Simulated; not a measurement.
# Relaxation around a Cu interstitial in Si

A Cu interstitial in Si, a crystal with space group Fd3̄m: charge state +1, in a supercell of 65 atoms. The atoms were relaxed with r²SCAN.

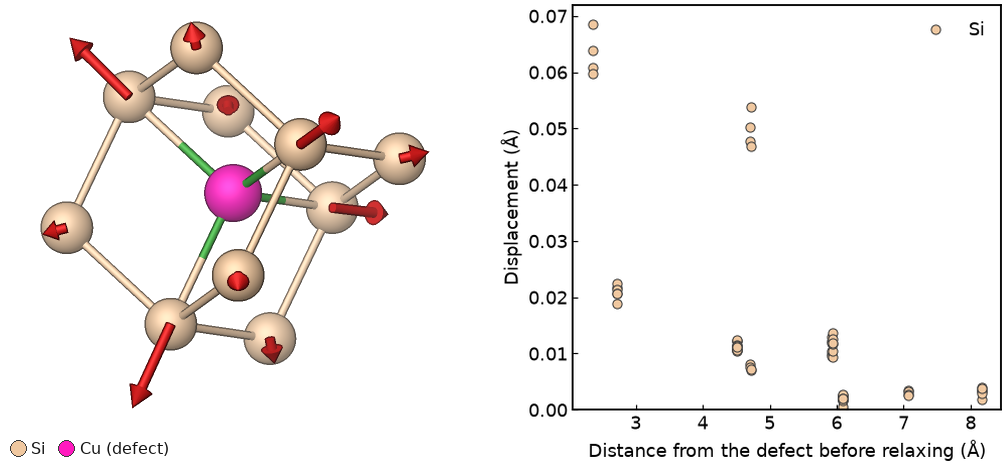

Left: the surroundings of the defect before relaxing, with arrows 22 times as long as the displacements. Right: how far each other atom moves.

The nearest neighbours of the Cu atom are four Si. Their distance from it grows from 2.36 to 2.42 Å on average. The largest displacement of another atom is 0.07 Å; beyond 5.4 Å, half the shortest distance between a defect and its periodic image, no atom moves by more than 0.02 Å.

Cost of the run (relaxation of atoms, r2SCAN, CuSi64, 65 atoms, charge +1, k-mesh 1×1×1, cutoff 500 eV): 67 s of wall time on 4 threads of Arm Neoverse V2, shared host.
